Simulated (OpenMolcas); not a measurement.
# [CHO2]− (formate(1-)) at 6 levels

Aim: a comparison of 6 runs (HF/STO-3G, UHF/STO-3G, PBE0/STO-3G, UPBE/STO-3G, ACPF/STO-3G, CISD/STO-3G) of [CHO2]− (formate(1-)). 

The results are computed with OpenMolcas 26.06.

2 further runs of the same task are left out: 1 for a known fault of the program, 1 set aside as unsound or not needed.

### Step 1. The structure to begin with

[CHO2]−: 4 atoms, total charge -1, spin state singlet. As SMILES, `O=C[O-]`. The C2–H4 distance was set to 1.784 Å, away from the relaxed value. At this shape a bond of the SMILES string is far longer than usual.

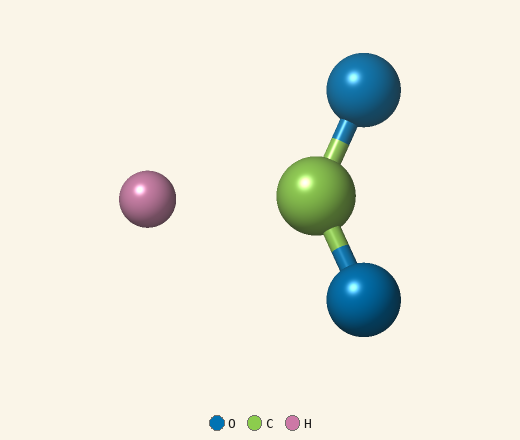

Viewed from a chosen angle; oxygen blue, carbon green, hydrogen pink.

### Step 2. A single-point energy at HF/STO-3G (run 1)

File job.input:

```
>>> EXPORT MOLCAS_PRINT=2
&GATEWAY
BasLib
$CurrDir
Coord
4
angstrom
O       -1.389095      -0.504112       0.619346
C       -0.229245      -0.557852       0.214606
O        0.568925      -1.490642       0.146216
H        0.410090       0.997400      -0.382790
Basis
STO-3G
Group
NoSym
&SEWARD
&SCF
Charge
-1
Thresholds
1e-10 1e-07 1e-07 1e-05
PrOrbitals
1 1
```

The basis set STO-3G is read from a file made from the Basis Set Exchange's data (not shown).

Started as:

```bash
export MOLCAS_MEM=1860
pymolcas job.input > job.log
```

What it wrote:

```text
--- Start Module: gateway ---
[...]
--- Stop Module: gateway /rc=_RC_ALL_IS_WELL_ ---
--- Start Module: seward ---
[...]
      Basis functions           16
--- Stop Module: seward /rc=_RC_ALL_IS_WELL_ ---
--- Start Module: scf ---
[...]
       Convergence after  15 Iterations
[...]
::    Total SCF energy                               -185.3668027471
[...]
      Total spin, S                                     0.0000000000
[...]
      Total electronic charge=   24.000000
      Total            charge=   -1.000000
[...]
      Dipole Moment (debye):
      Origin of the operator (angstrom)=   -0.3435   -0.8355    0.3208
                   X= -8.5707E-01               Y= -2.0857E+00               Z=  8.0182E-01           Total=  2.3933E+00
      Center of Charge (angstrom)
[...]
--- Stop Module: scf /rc=_RC_ALL_IS_WELL_ ---
[...]
```

Wall time 1.6 s (1 thread of Arm Neoverse V1, shared host); peak memory 0.37 GiB.

### Step 3. The energy at UHF/STO-3G (run 2)

File job.inp:

```
&gateway
baslib = $CurrDir
coord
4
angstrom
O       -1.389095      -0.504112       0.619346
C       -0.229245      -0.557852       0.214606
O        0.568925      -1.490642       0.146216
H        0.410090       0.997400      -0.382790
basis = STO-3G
group = NoSym
&seward
&scf
uhf
charge = -1
thresholds = 1e-10 1e-07 1e-07 1e-05
scramble = 0.25
prorbitals = 1 1
```

The basis set STO-3G is read from a file made from the Basis Set Exchange's data (not shown).

Started as:

```bash
export MOLCAS_MEM=1860
pymolcas job.inp > job.log
```

What it wrote:

```text
--- Start Module: gateway ---
[...]
--- Stop Module: gateway /rc=_RC_ALL_IS_WELL_ ---
--- Start Module: seward ---
[...]
      Basis functions           16
--- Stop Module: seward /rc=_RC_ALL_IS_WELL_ ---
--- Start Module: scf ---
[...]
       Convergence after  29 Iterations
[...]
::    Total SCF energy                               -185.3716632317
[...]
      Total spin, S                                     0.2508565471
[...]
      Total electronic charge=   24.000000
      Total            charge=   -1.000000
[...]
      Dipole Moment (debye):
      Origin of the operator (angstrom)=   -0.3435   -0.8355    0.3208
                   X= -6.1648E-01               Y= -1.5005E+00               Z=  5.7694E-01           Total=  1.7217E+00
      Center of Charge (angstrom)
[...]
--- Stop Module: scf /rc=_RC_ALL_IS_WELL_ ---
[...]
```

It took 2 s on 1 thread of Arm Neoverse V1, shared host; peak memory 0.37 GiB.

### Step 4. The energy at PBE0/STO-3G (run 3)

File job.input:

```
&GATEWAY
 BasLib=$CurrDir
 Coord
 4
 angstrom
 O       -1.389095      -0.504112       0.619346
 C       -0.229245      -0.557852       0.214606
 O        0.568925      -1.490642       0.146216
 H        0.410090       0.997400      -0.382790
 Basis=STO-3G
 Group=NoSym

&SEWARD
 GridInput
 Grid=UltraFine
 End of Grid

&SCF
 Charge=-1
 KSDFT=PBE0
 Thresholds=1e-10 1e-07 1e-07 1e-05
 PrOrbitals=1 1
```

The basis set STO-3G is read from a file made from the Basis Set Exchange's data (not shown).

Started as:

```bash
export MOLCAS_MEM=1860
pymolcas job.input > job.log
```

What it wrote:

```text
--- Start Module: gateway ---
[...]
--- Stop Module: gateway /rc=_RC_ALL_IS_WELL_ ---
--- Start Module: seward ---
[...]
      Basis functions           16
--- Stop Module: seward /rc=_RC_ALL_IS_WELL_ ---
--- Start Module: scf ---
[...]
       Convergence after  15 Iterations
[...]
::    Total KS-DFT energy                            -186.1833540957
[...]
      Total spin, S                                     0.0000000000
[...]
      Total electronic charge=   24.000000
      Total            charge=   -1.000000
[...]
      Dipole Moment (debye):
      Origin of the operator (angstrom)=   -0.3435   -0.8355    0.3208
                   X= -9.2681E-01               Y= -2.2549E+00               Z=  8.6618E-01           Total=  2.5872E+00
      Center of Charge (angstrom)
[...]
--- Stop Module: scf /rc=_RC_ALL_IS_WELL_ ---
[...]
```

Wall time 4.5 s (1 thread of Arm Neoverse V1, shared host); peak memory 0.37 GiB.

Runs 4 to 5 aren't shown in full; the table further down has their settings and results.

### Step 5. A single-point energy at CISD/STO-3G (run 6)

File job.inp:

```
>>> EXPORT MOLCAS_PRINT=2
&GATEWAY
BASLIB = $CurrDir
COORD
4
angstrom
O       -1.389095      -0.504112       0.619346
C       -0.229245      -0.557852       0.214606
O        0.568925      -1.490642       0.146216
H        0.410090       0.997400      -0.382790
BASIS = STO-3G
GROUP = NoSym
&SEWARD
&SCF
CHARGE = -1
THRESHOLDS = 1e-10 1e-07 1e-07 1e-05
PRORBITALS = 1 1
&MOTRA
FROZEN = 3
&GUGA
ELECTRONS = 18
SPIN = 1
INACTIVE = 9
ACTIVE = 0
CIALL = 1
&CPF
SDCI
```

The basis set STO-3G is read from a file made from the Basis Set Exchange's data (not shown).

Started as:

```bash
export MOLCAS_MEM=1860
pymolcas job.inp > job.log
```

What it wrote:

```text
--- Start Module: gateway ---
[...]
--- Stop Module: gateway /rc=_RC_ALL_IS_WELL_ ---
[...]
      Basis functions           16
[...]
       Convergence after  15 Iterations
[...]
::    Total SCF energy                               -185.3668027471
[...]
      Total spin, S                                     0.0000000000
[...]
      *** WARNING: Default frozen orbitals is overwritten by user input.
      *** Default values:   3
[...]
--- Start Module: guga ---
[...]
--- Stop Module: guga /rc=_RC_ALL_IS_WELL_ ---
--- Start Module: cpf ---
[...]
      Active orbitals                            0       0
[...]
      Spin quantum number                      0.0
[...]
     FINAL CI ENERGY          -185.55048677
     FINAL CORRELATION ENERGY   -0.18368402  REFERENCE ENERGY    -185.36680275
[...]
     REL. CI ENERGY           -185.55048677
[...]
      Total electronic charge=   24.000000
      Total            charge=   -1.000000
[...]
      Dipole Moment (debye):
      Origin of the operator (angstrom)=   -0.3435   -0.8355    0.3208
                   X= -9.4393E-01               Y= -2.2966E+00               Z=  8.8216E-01           Total=  2.6350E+00
      Quadrupole Moment (debye*angstrom):
[...]
--- Stop Module: cpf /rc=_RC_ALL_IS_WELL_ ---
[...]
```

Run time: 1.8 s. Hardware: 1 thread of Arm Neoverse V1, shared host; peak memory 0.37 GiB.

### Step 6. Overview of the runs

| run | level | scramble | integration grid | energy (Eh) | HOMO energy (eV) | LUMO energy (eV) | HOMO–LUMO gap (eV) | wall time |
| --- | --- | --- | --- | --- | --- | --- | --- | --- |
| 1 | HF/STO-3G | – | – | -185.366803 | 1.73 | 16.51 | 14.77 | 1.6 s |
| 2 | UHF/STO-3G | 0.25 | – | -185.371663 | 2.44 | 17.18 | 14.73 | 2 s |
| 3 | PBE0/STO-3G | – | UltraFine | -186.183354 | 5.14 | 12.71 | 7.57 | 4.5 s |
| 4 | UPBE/STO-3G | 0.25 | UltraFine | -186.182193 | 6.61 | 11.89 | 5.28 | 7.5 s |
| 5 | ACPF/STO-3G | – | – | -185.573343 | 1.73 | 16.51 | 14.77 | 1.8 s |
| 6 | CISD/STO-3G | – | – | -185.550487 | 1.73 | 16.51 | 14.77 | 1.8 s |

### Step 7. Summary of results

```
                                                    quantity          value
                                         run 6: total energy  -185.55049 Eh
                  run 6: HOMO energy (Hartree–Fock orbitals)        1.73 eV
                  run 6: LUMO energy (Hartree–Fock orbitals)       16.51 eV
run 6: HOMO–LUMO gap (to an unbound level, set by the basis)       14.77 eV
          run 6: correlation energy (3 core orbitals frozen)     -183.7 mEh
```

In words: Below the UHF energy at the same shape and in the same basis (STO-3G): ACPF -201.7 mEh; CISD -178.8 mEh. Some of these start from another determinant than that one, so these aren't their correlation energies. Over runs 1, 2, 3, 4 the HOMO–LUMO gap runs from 5.28 eV (UPBE/STO-3G) to 14.77 eV (HF/STO-3G). The empty levels of an anion lie above zero and hang on the basis. Totals of different functionals can't be ranked against each other. In runs 1, 2, 3, 4, 5, 6 the HOMO lies above zero, so the outermost electron may be held by the basis alone. In runs 1, 2, 3, 4, 5, 6 the basis is minimal, so the values are rough. Spin contamination of the reference: run 2 ⟨S²⟩ = 0.31. All runs together took 19 s, the longest 7.5 s.
